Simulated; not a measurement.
# Single-point calculation of Ga32BeN32 (part 1 of 2)

- system: Ga32BeN32 (defect cell, 65 atoms in the cell)
- method: DFT, HSE06, PAW, plane waves (unnamed code)

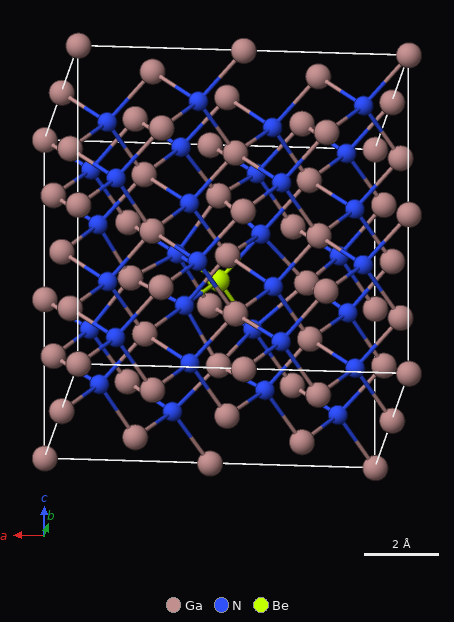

Figure 1. The structure as given in the input (ball-and-stick view of the cell of the calculation, seen at an oblique angle).

Input:
```yaml
crystal:
  lattice:
    - [8.996242, 0.000000, 0.000000]
    - [0.000000, 8.996242, 0.000000]
    - [0.000000, 0.000000, 8.996242]
  atoms:
    - { symbol: Ga, position: [0.998349, 0.002145, 0.998374] }
    - { symbol: Ga, position: [0.997957, 0.000283, 0.498206] }
    - { symbol: Ga, position: [0.998260, 0.503619, 0.998291] }
    - { symbol: Ga, position: [0.998142, 0.505179, 0.498167] }
    - { symbol: Ga, position: [0.498195, 0.000296, 0.997989] }
    - { symbol: Ga, position: [0.498314, 0.986193, 0.498328] }
    - { symbol: Ga, position: [0.498150, 0.505179, 0.998136] }
    - { symbol: Ga, position: [0.498246, 0.519106, 0.498276] }
    - { symbol: Ga, position: [0.245656, 0.252848, 0.998066] }
    - { symbol: Ga, position: [0.231414, 0.252947, 0.498367] }
    - { symbol: Ga, position: [0.247441, 0.752974, 0.998355] }
    - { symbol: Ga, position: [0.245659, 0.752654, 0.498243] }
    - { symbol: Ga, position: [0.750512, 0.252788, 0.998097] }
    - { symbol: Ga, position: [0.764315, 0.252877, 0.498313] }
    - { symbol: Ga, position: [0.748899, 0.752882, 0.998307] }
    - { symbol: Ga, position: [0.750519, 0.752824, 0.498125] }
    - { symbol: Ga, position: [0.249621, 0.004256, 0.249625] }
    - { symbol: Ga, position: [0.247308, 0.001998, 0.748967] }
    - { symbol: Ga, position: [0.247389, 0.503546, 0.247410] }
    - { symbol: Ga, position: [0.249209, 0.501534, 0.746913] }
    - { symbol: Ga, position: [0.748928, 0.002010, 0.247320] }
    - { symbol: Ga, position: [0.746983, 0.003744, 0.747008] }
    - { symbol: Ga, position: [0.746871, 0.501510, 0.249243] }
    - { symbol: Ga, position: [0.749031, 0.503753, 0.749060] }
    - { symbol: Ga, position: [0.998061, 0.252839, 0.245662] }
    - { symbol: Ga, position: [0.998074, 0.252785, 0.750547] }
    - { symbol: Ga, position: [0.998335, 0.752967, 0.247462] }
    - { symbol: Ga, position: [0.998279, 0.752880, 0.748920] }
    - { symbol: Ga, position: [0.498342, 0.252953, 0.231422] }
    - { symbol: Ga, position: [0.498277, 0.252891, 0.764353] }
    - { symbol: Ga, position: [0.498236, 0.752670, 0.245660] }
    - { symbol: Ga, position: [0.498116, 0.752806, 0.750533] }
    - { symbol: N, position: [0.124382, 0.127716, 0.124424] }
    - { symbol: N, position: [0.120063, 0.125561, 0.624942] }
    - { symbol: N, position: [0.123021, 0.627887, 0.123064] }
    - { symbol: N, position: [0.123960, 0.626506, 0.623106] }
    - { symbol: N, position: [0.624902, 0.125590, 0.120107] }
    - { symbol: N, position: [0.613344, 0.137036, 0.613398] }
    - { symbol: N, position: [0.623065, 0.626477, 0.124039] }
    - { symbol: N, position: [0.624991, 0.630455, 0.625005] }
    - { symbol: N, position: [0.370834, 0.379618, 0.120091] }
    - { symbol: N, position: [0.382407, 0.367996, 0.613161] }
    - { symbol: N, position: [0.372985, 0.879043, 0.124461] }
    - { symbol: N, position: [0.370836, 0.874831, 0.624941] }
    - { symbol: N, position: [0.871856, 0.377784, 0.124026] }
    - { symbol: N, position: [0.875685, 0.379667, 0.624968] }
    - { symbol: N, position: [0.873394, 0.877537, 0.123088] }
    - { symbol: N, position: [0.871954, 0.878564, 0.623145] }
    - { symbol: N, position: [0.382920, 0.137832, 0.382950] }
    - { symbol: N, position: [0.371032, 0.125810, 0.875769] }
    - { symbol: N, position: [0.371038, 0.630442, 0.371089] }
    - { symbol: N, position: [0.372790, 0.626499, 0.871910] }
    - { symbol: N, position: [0.875749, 0.125835, 0.371086] }
    - { symbol: N, position: [0.871955, 0.127490, 0.872000] }
    - { symbol: N, position: [0.871872, 0.626474, 0.372834] }
    - { symbol: N, position: [0.873304, 0.627821, 0.873360] }
    - { symbol: N, position: [0.120073, 0.379641, 0.370859] }
    - { symbol: N, position: [0.123962, 0.377775, 0.871883] }
    - { symbol: N, position: [0.124426, 0.879053, 0.373036] }
    - { symbol: N, position: [0.122993, 0.877539, 0.873448] }
    - { symbol: N, position: [0.613119, 0.367980, 0.382464] }
    - { symbol: N, position: [0.624950, 0.379681, 0.875701] }
    - { symbol: N, position: [0.624895, 0.874834, 0.370882] }
    - { symbol: N, position: [0.623104, 0.878553, 0.872011] }
    - { symbol: Be, position: [0.497970, 0.252700, 0.498002] }
  symmetry: { detect: false }
kpoints:
  mp_grid: { grid: [1, 1, 1], shift: [0.25, 0.25, 0.25] }
hamiltonian:
  xc: hse06
scf:
  occupations: { method: fermi_dirac, width: 0.01 }
output:
  forces: true
  eigenvalues: true
  populations: true
  eigenstates: { kpoints: [[0.25, 0.25, 0.25]], e_range: [-6.0, 6.0], localisation: true }
```

Machine: 8 threads of Arm Neoverse-V1, 18 GiB of memory available, shared host.

Command:
```bash
dft run in.yaml --threads 8 --pin off --max-ram 17100MiB --runs-dir r --events-out ev --progress --plain
```

Output:
```
Pseudopotentials: kind: paw
Functional definition: HSE06
  parameter a = 0.25
  parameter omega = 0.11/bohr
  exchange = pbe_x - a*pbe_x_sr(omega) + a*exact_x_sr(omega)
  correlation = pbe_c
Crystal: 65 atoms, lattice volume = 728.087 Å³
Basis set: ecut = 420 eV, 14147 PW (Γ), exchange–correlation on 128×128×128 points (8 copies of the dense FFT grid, shifted against one another)
Bands: 354, of which v1, the nominal top of the filled ones, is band 289 counted from 1 (288 counted from 0)
Symmetry: 1 space group operations
k-points: 1
Non-local potential: Ga, projectors of the file, l = 0: 2, l = 1: 2, l = 2: 3, l = 3: 1
Non-local potential: N, projectors of the file, l = 0: 2, l = 1: 2, l = 2: 1
Non-local potential: Be, projectors of the file, l = 0: 2, l = 1: 2, l = 2: 1
PAW form: soft (Blöchl's): semilocal exchange-correlation on the pseudo side does not see the compensation charge
PAW frozen core: Ga, regenerated for the run's functional, and the local potential with it (the file was generated under x = pbe(κ = 0.804, μ = 0.2195149727645171), c = pbe(β = 0.06672455060314922))
PAW frozen core: N, regenerated for the run's functional, and the local potential with it (the file was generated under x = pbe(κ = 0.804, μ = 0.2195149727645171), c = pbe(β = 0.06672455060314922))
PAW frozen core: Be, regenerated for the run's functional, and the local potential with it (the file was generated under x = pbe(κ = 0.804, μ = 0.2195149727645171), c = pbe(β = 0.06672455060314922))
PAW one-centre angular grid: Ga, 590 points (default); XC on 64 Gauss nodes
PAW one-centre angular grid: N, 110 points (default); XC on 64 Gauss nodes
PAW one-centre angular grid: Be, 110 points (default); XC on 64 Gauss nodes
Initial density: superposition of atomic densities (neutral atoms: chi_scale 0, normalization atom), corrected by the library's trained network
Initial wavefunctions: pseudopotential atomic-orbital guess
Functional: x = pbe(κ = 0.804, μ = 0.2195149727645171), c = pbe(β = 0.06672455060314922), warm-up for x = pbe(κ = 0.804, μ = 0.2195149727645171) + 0.25 (exact − pbe) at short range (hse, ω = 0.20786987370883472 Å⁻¹), c = pbe(β = 0.06672455060314922); HSE06 as pw.x's `hse` composes it (authors' and Libxc's form: `xc: wpbeh`)
SCF iter   1: F=—  HF=-133461.555204 eV  |F-HF|=—  |Δ(HF+E_count)|=         —  Δρ=2.38e-3  dr2=8.14e-2  ethr=1.77e-3  ⟨swp⟩=18.0  Hψ=1617  notcnv=0
preconditioner: auto → none  [insulator: Δε(μ)=1.032 eV  Ē_g=16.594 eV  σ=0.010 eV  W_gap=1.00  n_scr=250 (ndim 8)  ℏωp=33.1 eV  f_vac=0.001  D(μ)=0.00/eV (n_scr^D=0)]
SCF iter   2: F=—  HF=-133461.559664 eV  |F-HF|=—  |Δ(HF+E_count)|=   4.46e-3  Δρ=1.07e-3  dr2=8.38e-3  ethr=1.41e-5  ⟨swp⟩=8.0  Hψ=1105  notcnv=0  defer=3
SCF iter   3: F=—  HF=-133461.559916 eV  |F-HF|=—  |Δ(HF+E_count)|=   2.52e-4  Δρ=3.85e-4  dr2=1.19e-3  ethr=1.45e-6  ⟨swp⟩=7.0  Hψ=927  notcnv=0  defer=3
iter 4 solved again at ethr=1.23e-8 eV; its pass at ethr=2.06e-7 eV (dr2=7.08e-5 eV) is discarded
SCF iter   4: F=-133461.560248 eV  HF=-133461.560253 eV  |F-HF|=5.62e-6  |Δ(HF+E_count)|=   3.37e-4  Δρ=1.27e-4  dr2=7.29e-5  ethr=1.23e-8  ⟨swp⟩=5.0  Hψ=1681  notcnv=0  defer=3
SCF 1 stopped early in 4 iterations: F = -133461.560248 eV  dr2 = 7.29e-5
  greatest PAW one-centre occupation: 0.995 electrons in one spin orbital (limit 2), on the Ga atom at site 22 (counted from 0), in its partial waves of l = 2
Initial density: handed on by an earlier stage of this run
Initial wavefunctions: those handed on with the density
Functional: x = pbe(κ = 0.804, μ = 0.2195149727645171) + 0.25 (exact − pbe) at short range (hse, ω = 0.20786987370883472 Å⁻¹), c = pbe(β = 0.06672455060314922); HSE06 as pw.x's `hse` composes it (authors' and Libxc's form: `xc: wpbeh`)
Exchange kernel: α = 0.2500, screened, ω = 0.2079 Å⁻¹, Wigner–Seitz truncation, v(0) = 849.7016 eV·Å³, q-mesh 1×1×1, nearest image of the exchange supercell L = 9.00 Å, pair-density grid 45×45×45, without the augmentation charges, whose exchange is taken in its separable form (sized by the pseudopotential files, 64×64×64 at the most), smooth part of the exchange summed in real space on grids 48×60
Frozen-core exchange: fock
SCF iter   1: F=—  HF=-133477.202424 eV  |F-HF|=—  |Δ(HF+E_count)|=         —  Δρ=1.76e-2  dr2=8.99e-1  ethr=1.26e-7  ⟨swp⟩=13.0  Hψ=2088  notcnv=0
preconditioner: auto → none  [insulator: Δε(μ)=1.237 eV  Ē_g=19.680 eV  σ=0.010 eV  W_gap=1.00  n_scr=250 (ndim 8)  ℏωp=33.1 eV  f_vac=0.001  D(μ)=0.00/eV (n_scr^D=0)]
SCF iter   2: F=—  HF=-133476.751482 eV  |F-HF|=—  |Δ(HF+E_count)|=   4.51e-1  Δρ=4.17e-3  dr2=9.22e-2  ethr=1.26e-7  ⟨swp⟩=5.0  Hψ=1640  notcnv=0
SCF iter   3: F=—  HF=-133476.996144 eV  |F-HF|=—  |Δ(HF+E_count)|=   2.45e-1  Δρ=4.31e-3  dr2=5.28e-2  ethr=1.26e-7  ⟨swp⟩=5.0  Hψ=1561  notcnv=0
SCF iter   4: F=—  HF=-133476.987725 eV  |F-HF|=—  |Δ(HF+E_count)|=   8.42e-3  Δρ=1.52e-3  dr2=1.03e-2  ethr=1.26e-7  ⟨swp⟩=4.0  Hψ=1361  notcnv=0
SCF iter   5: F=—  HF=-133476.989988 eV  |F-HF|=—  |Δ(HF+E_count)|=   2.26e-3  Δρ=8.21e-4  dr2=1.69e-2  ethr=1.26e-7  ⟨swp⟩=4.0  Hψ=1340  notcnv=0
SCF iter   6: F=—  HF=-133476.986890 eV  |F-HF|=—  |Δ(HF+E_count)|=   3.10e-3  Δρ=9.96e-5  dr2=4.07e-4  ethr=1.26e-7  ⟨swp⟩=5.0  Hψ=1150  notcnv=0
SCF iter   7: F=—  HF=-133476.991666 eV  |F-HF|=—  |Δ(HF+E_count)|=   4.78e-3  Δρ=2.81e-4  dr2=2.62e-4  ethr=1.61e-8  ⟨swp⟩=5.0  Hψ=1359  notcnv=0
SCF iter   8: F=-133476.991478 eV  HF=-133476.991480 eV  |F-HF|=1.27e-6  |Δ(HF+E_count)|=   1.86e-4  Δρ=3.73e-5  dr2=7.07e-6  ethr=1.61e-8  ⟨swp⟩=4.0  Hψ=1120  notcnv=0
SCF 2 stopped early in 8 iterations: F = -133476.991478 eV  dr2 = 7.07e-6
  Residual-converged pass: ⟨swp⟩=4.0  Hψ=765  notcnv=0  max |occ|·‖R‖ = 5.3e-6 eV (tolerance 6.7e-6 eV)  dr2=7.06e-6  dr2_onsite=1.15e-6  max |Δocc| = 0.0e0
  greatest PAW one-centre occupation: 0.996 electrons in one spin orbital (limit 2), on the Ga atom at site 7 (counted from 0), in its partial waves of l = 2
hybrid outer 1: dexx = +2.753e-1 eV, tail = 6.12e-4 eV
SCF iter   1: F=—  HF=-133476.983853 eV  |F-HF|=—  |Δ(HF+E_count)|=         —  Δρ=7.54e-5  dr2=5.10e-5  ethr=5.29e-7  ⟨swp⟩=15.0  Hψ=945  notcnv=0
preconditioner: auto → none  [insulator: Δε(μ)=1.215 eV  Ē_g=19.502 eV  σ=0.010 eV  W_gap=1.00  n_scr=250 (ndim 8)  ℏωp=33.1 eV  f_vac=0.001  D(μ)=0.00/eV (n_scr^D=0)]
SCF iter   2: F=—  HF=-133476.983853 eV  |F-HF|=—  |Δ(HF+E_count)|=   3.78e-7  Δρ=2.52e-5  dr2=5.16e-6  ethr=8.09e-9  ⟨swp⟩=4.0  Hψ=1054  notcnv=0
SCF iter   3: F=—  HF=-133476.983868 eV  |F-HF|=—  |Δ(HF+E_count)|=   1.54e-5  Δρ=2.02e-5  dr2=2.47e-6  ethr=5.90e-10  ⟨swp⟩=6.0  Hψ=1053  notcnv=0  defer=3
SCF iter   4: F=—  HF=-133476.983868 eV  |F-HF|=—  |Δ(HF+E_count)|=   5.89e-7  Δρ=4.93e-6  dr2=1.29e-7  ethr=4.12e-10  ⟨swp⟩=4.0  Hψ=777  notcnv=0  defer=3
SCF iter   5: F=—  HF=-133476.983868 eV  |F-HF|=—  |Δ(HF+E_count)|=   3.36e-7  Δρ=3.76e-6  dr2=1.75e-7  ethr=1.58e-11  ⟨swp⟩=7.0  Hψ=1033  notcnv=0  defer=3
SCF iter   6: F=-133476.983868 eV  HF=-133476.983868 eV  |F-HF|=3.01e-8  |Δ(HF+E_count)|=   3.30e-8  Δρ=1.27e-6  dr2=3.29e-8  ethr=1.58e-11  ⟨swp⟩=6.0  Hψ=757  notcnv=0  defer=1
SCF 3 converged in 6 iterations: F = -133476.983868 eV  dr2 = 3.29e-8
  Residual-converged pass: ⟨swp⟩=3.0  Hψ=882  notcnv=0  max |occ|·‖R‖ = 1.4e-6 eV (tolerance 2.5e-6 eV)  dr2=3.45e-8  dr2_onsite=9.68e-10  max |Δocc| = 0.0e0
```

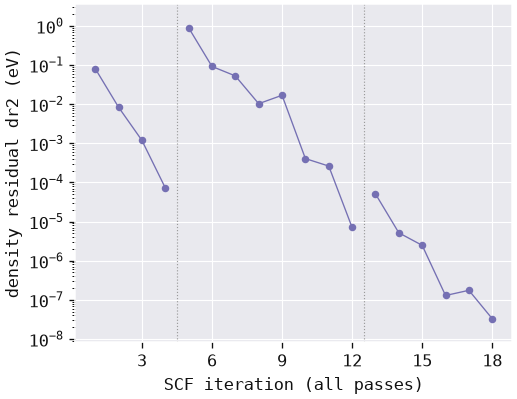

Figure 2. Convergence of the self-consistent field: density residual dr2 against the SCF iteration. The run starts with a semilocal functional; after that each stretch between dotted lines is one SCF of the hybrid functional between two exact rebuilds of the exchange operator by the outer loop. Early passes are stopped at a loose threshold. The passes take 4, 8 and 6 iterations.

```
hybrid outer 2: dexx = +1.461e-5 eV, tail = 3.16e-7 eV, Δε = 3.62e-3 eV (about 9.59e-5 eV left of the loop's levels), ΔF = 4.01e-3 eV/Å (tail 5.08e-4)
WARN: the filled states extend beyond the cell (their overlap across the Brillouin zone is 0.019, against 0 in a metal and nearly 1 for localised states). With one k-point a hybrid's gap, moments and forces can then be wrong. Use a denser k-mesh, or a larger cell for a defect
NSCF: frozen V_eff on 1 k-points
hybrid SCF converged: 2 outer / 14 inner (+4 warm-up), last move |dexx| = 1.46e-5 eV, tail = 3.16e-7 eV
Stability not checked: this state was not tested for a lower state beside it, because the functional holds exact exchange (a hybrid, or Hartree-Fock), whose exchange loop this test does not read (fock_operator; see scf.lower_state_search)
Free energy (F): -133476.983864 eV
Harris-Foulkes:  -133476.983864 eV  (|F-HF|=3.01e-8)
Internal energy: -133476.983864 eV  (E = F + TS)
E sigma→0 (E₀):  -133476.983864 eV
Fermi energy:    13.404236 eV
```
